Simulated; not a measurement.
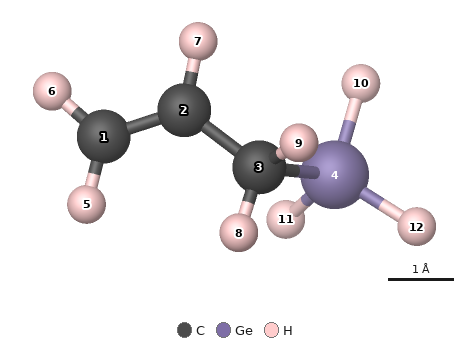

The structure (ball-and-stick view, seen at a tilt; atoms are numbered from 1 in the order of the input). Sticks mark near contacts. Bond lengths as drawn: C–C 1.33 to 1.48 Å, C–Ge 1.97 Å, C–H 1.08 to 1.09 Å and Ge–H 1.54 Å.

Single-point calculation of C3H8Ge

- system: C3H8Ge
- method: RHF, rpa/def2-mTZVP

The geometry comes from this level: PBE0-D4/def2-TZVP.

### The input
```yaml
crystal:
  periodic: [false, false, false]
  atoms:
    - {symbol: C, position_ang: [-1.209115, 1.668451, 0.024365]}
    - {symbol: C, position_ang: [-0.122453, 1.025183, 0.434322]}
    - {symbol: C, position_ang: [-0.043098, -0.427954, 0.728822]}
    - {symbol: Ge, position_ang: [0.939268, -1.388112, -0.686004]}
    - {symbol: H, position_ang: [-2.158037, 1.155880, -0.101659]}
    - {symbol: H, position_ang: [-1.188172, 2.728501, -0.197747]}
    - {symbol: H, position_ang: [0.805528, 1.584430, 0.542461]}
    - {symbol: H, position_ang: [-1.037443, -0.873777, 0.807004]}
    - {symbol: H, position_ang: [0.486652, -0.614739, 1.667216]}
    - {symbol: H, position_ang: [2.319386, -0.737971, -0.890105]}
    - {symbol: H, position_ang: [0.148446, -1.310586, -2.002098]}
    - {symbol: H, position_ang: [1.135940, -2.864308, -0.292675]}
basis:
  gaussian: {orbitals: def2-mTZVP}
hamiltonian: {xc: {name: HF}}
correlation: {method: rpa, electrons: outside_noble_gas}
kpoints: {mp_grid: {grid: [2, 2, 2]}}
```

Machine: 4 threads of Intel Xeon, 15 GiB of memory available, shared host.

Run as:
```bash
dft run in.yaml --threads 4 --pin off --events-out ev --progress --plain --max-ram 10444MiB
```

### What the program printed
```
Error: invalid value for `basis.gaussian`: such a run doesn't read kpoints; remove what it names
```

### Outcome

- outcome: refused by the program

### What went wrong

A setting was made wrong on purpose: key. The program refused the input: “invalid value for `basis.gaussian`: such a run doesn't read kpoints; remove what it names”

The run behind this (12 atoms in its input) lasted 0.05 s of wall time on 4 threads of Intel Xeon Platinum 8488C. The machine was shared, so the time is rough. The program was a development build.
